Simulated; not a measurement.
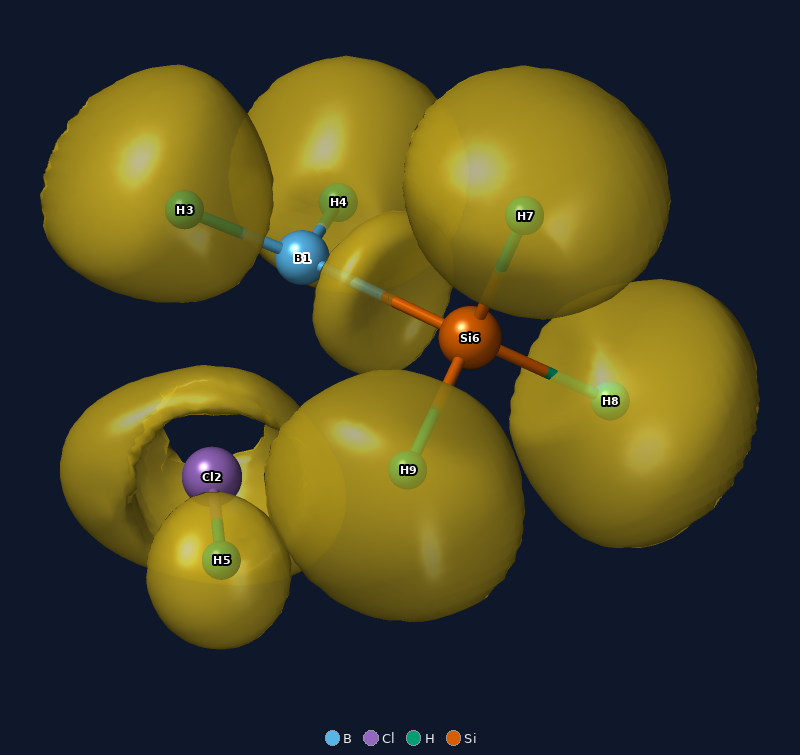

*BH$_{5}$Si···HCl. Isosurface of the ELF at 0.85 (yellow), seen at an oblique angle. Only the valence region is drawn (cores and ρ < 0.01 e/Å³ removed).*

The product side of a reaction path; geometry: PBE0-D4/def2-TZVP.

These are results of RKS PBE0-D4/def2-TZVPP, not measurements.

The calculation's input:

```
crystal:
  periodic: [false, false, false]
  atoms:
    - {symbol: B, position_ang: [-0.707835, -0.817700, -0.001304]}
    - {symbol: Cl, position_ang: [-1.655254, 0.752287, -1.189633]}
    - {symbol: H, position_ang: [-0.571273, -1.638292, -0.863269]}
    - {symbol: H, position_ang: [-1.624830, -0.976825, 0.754144]}
    - {symbol: H, position_ang: [-0.595267, 1.272596, -1.702620]}
    - {symbol: Si, position_ang: [0.937085, 0.145591, 0.642019]}
    - {symbol: H, position_ang: [1.957580, -0.792582, 1.190891]}
    - {symbol: H, position_ang: [0.676807, 1.188096, 1.676475]}
    - {symbol: H, position_ang: [1.582986, 0.866627, -0.506802]}
basis:
  gaussian: {orbitals: def2-TZVPP}
hamiltonian: {xc: pbe0, dispersion: d4}
output: {orbitals: {seedname: orbitals}}
```

Launched as:

```sh
dft run in.yaml --threads 2 --pin off --events-out ev --progress --plain --max-ram 4352MiB
```

Question: Describe the localisation domains.

Answer: The surface consists of one region between bonded B–Si atoms (shared pairs), six regions around hydrogen nuclei and one region wrapped around Cl (its lone pairs, merged into a ring or cap).

Values along some short contacts:
B1···Cl2 (2.19 Å): the ELF peaks at about 0.90 between the atoms. Si–B (2.01 Å): the ELF peaks at about 1 between the atoms; a covalent bond.

The PBE0-D4/def2-TZVPP run behind this (9 atoms in its input) needed 1.6 s of wall time on 2 threads of Intel Xeon 6975P-C. The host was shared, so the time is rough. The program was a development build.
